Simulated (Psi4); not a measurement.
CF$_{3}$: molecular dynamics (part 1 of 2)

CF$_{3}$, multiplicity 2, computed with r2SCAN/cc-pVTZ, UKS (Psi4 1.11).

The geometry comes from this level: PBE0-D4/def2-TZVP.

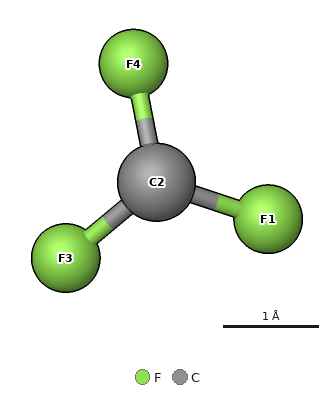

**Figure 1.** The structure as given in the input (ball-and-stick view, seen on its broad side; atoms are numbered from 1 in the order of the input).

The input (run.py):
```python
import numpy as np
from ase.calculators.psi4 import Psi4
from ase.io import read
from ase import units
from ase.md.velocitydistribution import MaxwellBoltzmannDistribution, Stationary
from ase.md.verlet import VelocityVerlet

atoms = read('cf3.xyz')
calc = Psi4(atoms=atoms, method='r2scan', basis='cc-pVTZ', memory='1600MB', num_threads=1, charge=0, multiplicity=2, label='psi4-calc', reference='uks')
atoms.calc = calc

MaxwellBoltzmannDistribution(atoms, temperature_K=1000.0, rng=np.random.default_rng(504))
Stationary(atoms)
dyn = VelocityVerlet(atoms, 1.0 * units.fs)
def show():
    ep, ek = atoms.get_potential_energy(), atoms.get_kinetic_energy()
    print(f'step {dyn.nsteps:3d}  Epot {ep:14.6f}  Ekin {ek:9.6f}  Etot {ep + ek:14.6f} eV  T {atoms.get_temperature():7.1f} K')
dyn.attach(show)
dyn.run(25)
```

File cf3.xyz:
```
4
CF3
F     -1.227500     0.024900     0.265400
C     -0.039500    -0.059500    -0.286700
F      0.658900    -1.044900     0.227300
F      0.608100     1.079500    -0.205900
```

Launch command:
```bash
python run.py
```

Output:
```
gradient() will perform analytic gradient computation.

   => Loading Basis Set <=

    Name: CC-PVTZ
    Role: ORBITAL
    Keyword: BASIS

         ---------------------------------------------------------
                                   SCF
                              UKS Reference
                        1 Threads,   1525 MiB Core
         ---------------------------------------------------------

  ==> Geometry <==

    Molecular point group: c1
    Full point group: C1

    Geometry (in Angstrom), charge = 0, multiplicity = 2:

       Center              X                  Y                   Z               Mass
    ------------   -----------------  -----------------  -----------------  -----------------
         F           -1.221552230162    -0.002304114044     0.430382977843    18.998403162730
         C           -0.098713184853    -0.030395338753    -0.300325587182    12.000000000000
         F            0.641171631817    -1.052041992202     0.061070147309    18.998403162730
         F            0.642731007907     1.073544775835    -0.301757864171    18.998403162730

  Running in c1 symmetry.

  Rotational constants: A =      0.38017  B =      0.33332  C =      0.18323 [cm^-1]
  Rotational constants: A =  11397.06204  B =   9992.62188  C =   5493.01430 [MHz]
  Nuclear repulsion =  123.076619188107543

  Charge       = 0
  Multiplicity = 2
  Electrons    = 33
  Nalpha       = 17
  Nbeta        = 16

  ==> Algorithm <==

  SCF Algorithm Type is DF.
  DIIS enabled.
  MOM disabled.
  Fractional occupation disabled.
  Guess Type is SAD.
  Energy threshold   = 1.00e-08
  Density threshold  = 1.00e-08
  Integral threshold = 1.00e-12

  ==> Primary Basis <==

  Basis Set: CC-PVTZ
    Blend: CC-PVTZ
    Number of shells: 40
    Number of basis functions: 120
    Number of Cartesian functions: 140
    Spherical Harmonics?: true
    Max angular momentum: 3

  ==> DFT Potential <==

   => LibXC <=

    Version 7.1.2

   => Composite Functional: R2SCAN <=

    r2SCAN Meta-GGA XC Functional  (0.1021/acs.jpclett.0c02405)

    Deriv               =              1
    GGA                 =           TRUE
    Meta                =           TRUE

    Exchange Hybrid     =          FALSE
    MP2 Hybrid          =          FALSE

   => Exchange Functionals <=

    1.0000   XC_MGGA_X_R2SCAN

   => Correlation Functionals <=

    1.0000   XC_MGGA_C_R2SCAN

   => LibXC Density Thresholds  <==

    XC_MGGA_C_R2SCAN:  1.00E-15
    XC_MGGA_X_R2SCAN:  1.00E-11

   => Molecular Quadrature <=

    Radial Scheme          =       TREUTLER
    Pruning Scheme         =           NONE
    Nuclear Scheme         =       TREUTLER

    Blocking Scheme        =         OCTREE
    BS radius alpha        =              1
    Pruning alpha          =              1
    Radial Points          =             75
    Spherical Points       =            302
    Total Points           =          87460
    Total Blocks           =            718
    Max Points             =            256
    Max Functions          =            120
    Weights Tolerance      =       1.00E-15

   => Loading Basis Set <=

    Name: (CC-PVTZ AUX)
    Role: JKFIT
    Keyword: DF_BASIS_SCF

  ==> Integral Setup <==

  DFHelper Memory: AOs need 0.038 GiB; user supplied 0.503 GiB.
  SCF_SUBTYPE=INCORE selected. In-core MEM_DF algorithm will be used.
  Using in-core AOs.

  ==> MemDFJK: Density-Fitted J/K Matrices <==

    J tasked:                   Yes
    K tasked:                    No
    wK tasked:                   No
    Memory [MiB]:               514
    Algorithm:                 Core
    Schwarz Cutoff:           1E-12
    Mask sparsity (%):       0.0000
    Fitting Condition:        1E-10

   => Auxiliary Basis Set <=

  Basis Set: (CC-PVTZ AUX)
    Blend: CC-PVTZ-JKFIT
    Number of shells: 100
    Number of basis functions: 316
    Number of Cartesian functions: 384
    Spherical Harmonics?: true
    Max angular momentum: 4

  Cached 100.0% of DFT collocation blocks in 0.615 [GiB].

  Minimum eigenvalue in the overlap matrix is 6.0532479782E-03.
  Reciprocal condition number of the overlap matrix is 1.3618419831E-03.
    Using symmetric orthogonalization.

  ==> Pre-Iterations <==

  SCF Guess: Superposition of Atomic Densities via on-the-fly atomic UHF (no occupation information).

   -------------------------
    Irrep   Nso     Nmo
   -------------------------
     A        120     120
   -------------------------
    Total     120     120
   -------------------------

  ==> Iterations <==

                           Total Energy        Delta E     RMS |[F,P]|

   @DF-UKS iter SAD:  -337.32343512527132   -3.37323e+02   0.00000e+00
   @DF-UKS iter   1:  -337.51437234196680   -1.90937e-01   3.44426e-03 DIIS/ADIIS
   @DF-UKS iter   2:  -337.48326091845945    3.11114e-02   4.54135e-03 DIIS/ADIIS
   @DF-UKS iter   3:  -337.55708687634871   -7.38260e-02   7.08689e-04 DIIS/ADIIS
   @DF-UKS iter   4:  -337.55977662292827   -2.68975e-03   1.05085e-04 DIIS/ADIIS
   @DF-UKS iter   5:  -337.55985665579686   -8.00329e-05   4.40588e-05 DIIS
   @DF-UKS iter   6:  -337.55986174737956   -5.09158e-06   3.48761e-05 DIIS
   @DF-UKS iter   7:  -337.55986690867604   -5.16130e-06   5.10984e-06 DIIS
   @DF-UKS iter   8:  -337.55986709799697   -1.89321e-07   1.36654e-06 DIIS
   @DF-UKS iter   9:  -337.55986710955688   -1.15599e-08   9.54666e-07 DIIS
   @DF-UKS iter  10:  -337.55986711301631   -3.45943e-09   4.61144e-07 DIIS
   @DF-UKS iter  11:  -337.55986711401806   -1.00175e-09   3.67573e-08 DIIS
   @DF-UKS iter  12:  -337.55986711402699   -8.92442e-12   6.95833e-09 DIIS
  Energy and wave function converged.

  ==> Post-Iterations <==

   Electrons on quadrature grid:
      Nalpha   =   17.0000034159 ; deviation = 3.416e-06
      Nbeta    =   16.0000030614 ; deviation = 3.061e-06
      Ntotal   =   33.0000064773 ; deviation = 6.477e-06

   @Spin Contamination Metric:   2.660087997E-03
   @S^2 Expected:                7.500000000E-01
   @S^2 Observed:                7.526600880E-01
   @S   Expected:                5.000000000E-01
   @S   Observed:                5.000000000E-01

    Orbital Energies [Eh]
    ---------------------

    Alpha Occupied:

       1A    -24.555134     2A    -24.553056     3A    -24.552445
       4A    -10.295662     5A     -1.298951     6A     -1.220596
       7A     -1.215960     8A     -0.682022     9A     -0.580432
      10A     -0.576239    11A     -0.541510    12A     -0.454347
      13A     -0.447519    14A     -0.424508    15A     -0.419678
      16A     -0.395578    17A     -0.240929

    Alpha Virtual:

      18A      0.095954    19A      0.135034    20A      0.144680
      21A      0.256224    22A      0.271959    23A      0.300620
      24A      0.301536    25A      0.618380    26A      0.624516
      27A      0.662315    28A      0.685526    29A      0.689899
      30A      0.807376    31A      0.821939    32A      0.842709
      33A      0.869326    34A      0.887241    35A      0.893901
      36A      0.910225    37A      1.079370    38A      1.096451
      39A      1.479305    40A      1.484547    41A      1.615407
      42A      1.777053    43A      1.845173    44A      1.846496
      45A      1.872785    46A      1.874233    47A      1.910548
      48A      1.914607    49A      2.052457    50A      2.113129
      51A      2.127781    52A      2.315554    53A      2.344231
      54A      2.417239    55A      2.442032    56A      2.462310
      57A      2.550104    58A      2.872320    59A      2.891088
      60A      2.974943    61A      2.997187    62A      3.025465
      63A      3.223650    64A      3.302597    65A      3.316669
      66A      3.400704    67A      3.435394    68A      3.457223
      69A      3.513644    70A      3.551535    71A      3.621562
      72A      4.605980    73A      4.658446    74A      4.689551
      75A      4.706613    76A      4.801454    77A      4.812568
      78A      4.856368    79A      5.966609    80A      5.982074
      81A      6.867140    82A      6.894329    83A      6.895859
      84A      6.901783    85A      6.902513    86A      6.903158
      87A      6.905125    88A      6.906522    89A      6.908171
      90A      6.962731    91A      7.022610    92A      7.061197
      93A      7.068333    94A      7.098116    95A      7.135267
      96A      7.316137    97A      7.348639    98A      7.353613
      99A      7.550570   100A      7.582222   101A      7.713580
     102A      8.273299   103A      8.287053   104A      8.299972
     105A      8.320276   106A      8.385624   107A      8.390271
     108A      8.422019   109A      8.795906   110A      8.804952
     111A      8.844232   112A      8.850208   113A      8.972975
     114A      9.037491   115A      9.132420   116A      9.136962
     117A      9.972937   118A     10.908462   119A     11.086704
     120A     11.492291

    Beta Occupied:

       1A    -24.550831     2A    -24.549120     3A    -24.548103
       4A    -10.278607     5A     -1.290662     6A     -1.213344
       7A     -1.208886     8A     -0.664517     9A     -0.572069
      10A     -0.567792    11A     -0.502374    12A     -0.447177
      13A     -0.439915    14A     -0.417128    15A     -0.412703
      16A     -0.392161

    Beta Virtual:

      17A     -0.096863    18A      0.118191    19A      0.165185
      20A      0.177391    21A      0.280685    22A      0.310328
      23A      0.313438    24A      0.314604    25A      0.628912
      26A      0.636100    27A      0.684447    28A      0.692420
      29A      0.700759    30A      0.831609    31A      0.843946
      32A      0.863555    33A      0.874805    34A      0.894213
      35A      0.900638    36A      0.919607    37A      1.091212
      38A      1.108808    39A      1.483802    40A      1.489113
      41A      1.626854    42A      1.815247    43A      1.850879
      44A      1.853367    45A      1.879140    46A      1.882677
      47A      1.926037    48A      1.987934    49A      2.057109
      50A      2.144091    51A      2.159583    52A      2.351128
      53A      2.382461    54A      2.466036    55A      2.473758
      56A      2.493525    57A      2.572039    58A      2.888460
      59A      2.909401    60A      3.034773    61A      3.053511
      62A      3.067942    63A      3.302359    64A      3.344798
      65A      3.365032    66A      3.428766    67A      3.475257
      68A      3.494142    69A      3.551033    70A      3.590005
      71A      3.638539    72A      4.616762    73A      4.677816
      74A      4.706245    75A      4.727659    76A      4.821329
      77A      4.824300    78A      4.869388    79A      5.981168
      80A      5.997114    81A      6.874395    82A      6.904658
      83A      6.906100    84A      6.913666    85A      6.914853
      86A      6.915926    87A      6.917438    88A      6.918998
      89A      6.920348    90A      6.974384    91A      7.038315
      92A      7.076705    93A      7.086028    94A      7.108124
      95A      7.144804    96A      7.337407    97A      7.368181
      98A      7.373335    99A      7.560324   100A      7.592320
     101A      7.731238   102A      8.294544   103A      8.300768
     104A      8.314297   105A      8.331369   106A      8.401119
     107A      8.405495   108A      8.437047   109A      8.814741
     110A      8.821196   111A      8.860667   112A      8.867776
     113A      8.982284   114A      9.045570   115A      9.146626
     116A      9.152788   117A      9.990269   118A     10.923176
     119A     11.101795   120A     11.510834

    Final Occupation by Irrep:
              A
    DOCC [    16 ]
    SOCC [     1 ]
    NA   [    17 ]
    NB   [    16 ]

  @DF-UKS Final Energy:  -337.55986711402699

   => Energetics <=

    Nuclear Repulsion Energy =            123.0766191881075429
    One-Electron Energy =                -713.0908257602500271
    Two-Electron Energy =                 289.1040421705334325
    DFT Exchange-Correlation Energy =     -36.6497027124179482
    Empirical Dispersion Energy =           0.0000000000000000
    VV10 Nonlocal Energy =                  0.0000000000000000
    Total Energy =                       -337.5598671140269857

  UHF NO Occupations:
  HONO-2 :   15  A 1.9998669
  HONO-1 :   16  A 1.9991639
  HONO-0 :   17  A 1.0000000
  LUNO+0 :   18  A 0.0008361
  LUNO+1 :   19  A 0.0001331
  LUNO+2 :   20  A 0.0001105
  LUNO+3 :   21  A 0.0001038

Computation Completed

Properties will be evaluated at   0.000000,   0.000000,   0.000000 [a0]

Properties computed using the SCF density matrix

 Multipole Moments:

 ------------------------------------------------------------------------------------
     Multipole            Electronic (a.u.)      Nuclear  (a.u.)        Total (a.u.)
 ------------------------------------------------------------------------------------

 L = 1.  Multiply by 2.5417464519 to convert [e a0] to [Debye]
 Dipole X            :          0.0473644           -0.0588185           -0.0114541
 Dipole Y            :          0.0180136           -0.0181111           -0.0000975
 Dipole Z            :          0.1031586           -0.1789498           -0.0757912
 Magnitude           :                                                    0.0766519
```

The Psi4 run behind this (4 atoms in its input) took 5 min of wall time on one thread of Intel Xeon 6975P-C (Granite Rapids). The host was shared with other jobs.
